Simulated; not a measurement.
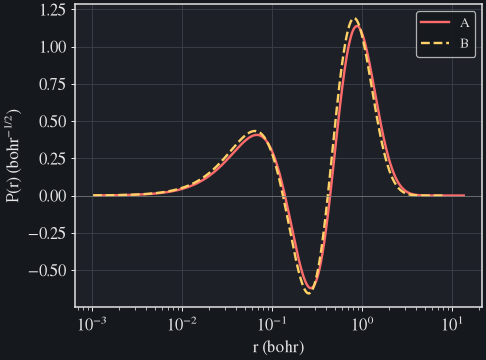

Two nuclei with the same 47 electrons, [Kr] 4d10 5s1 (high spin), were computed: Ag; In²⁺. Theory: scalar-relativistic Kohn-Sham, LB94 model potential, spin-polarised, spherical densities, finite nucleus (computed with the in-house radial solver).

The plot shows P(r) = r R(r) of the 4p up orbital in both runs (large components where relativistic).

> Assign A and B.

A is Ag (⟨r⟩ = 1.00 bohr, eigenvalue −64.2 eV); B is In²⁺ (⟨r⟩ = 0.921 bohr, eigenvalue −103.8 eV). The larger nuclear charge pulls the orbital in.

Time and hardware: of two timed runs behind this, the shorter took 7.8 s of wall time and the longer 11 s, on one thread (processor not recorded).
